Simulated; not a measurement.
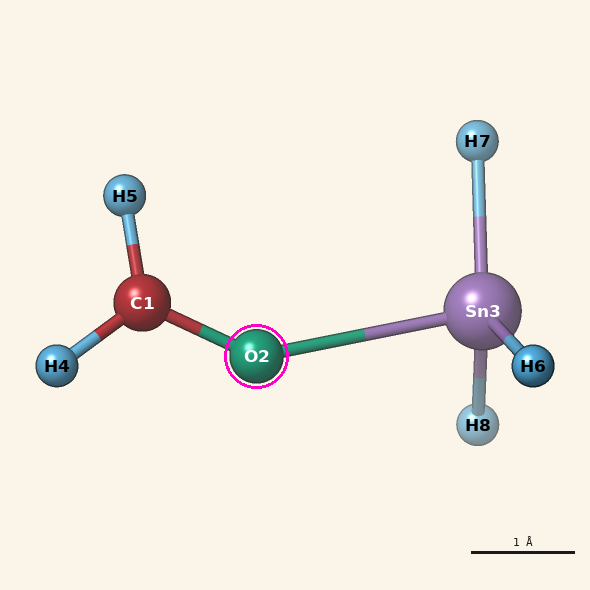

Source: calculation with the program.

Orthographic view. Depth is shown by fading: the farther an atom, the more it takes the colour of the background. State: charge +1, singlet. Geometry: atoms displaced at random (about 0.015 Å) from a stationary point of GFN2-xTB.

Q: Which atoms are bonded to the circled atom?

A: The circled atom is O2; it is bonded to C1, Sn3.

Q: Which atom is nearest the viewer?

A: H6, 1.2 Å in front of the mean position.

Q: Which atom is farthest from the viewer?

A: H8, 1.6 Å behind the mean position.

Cost: the CCSD(T)/def2-TZVPP run behind this (8 atoms in its input) took 6.3 min on 4 threads (processor not recorded). The program was a development build.
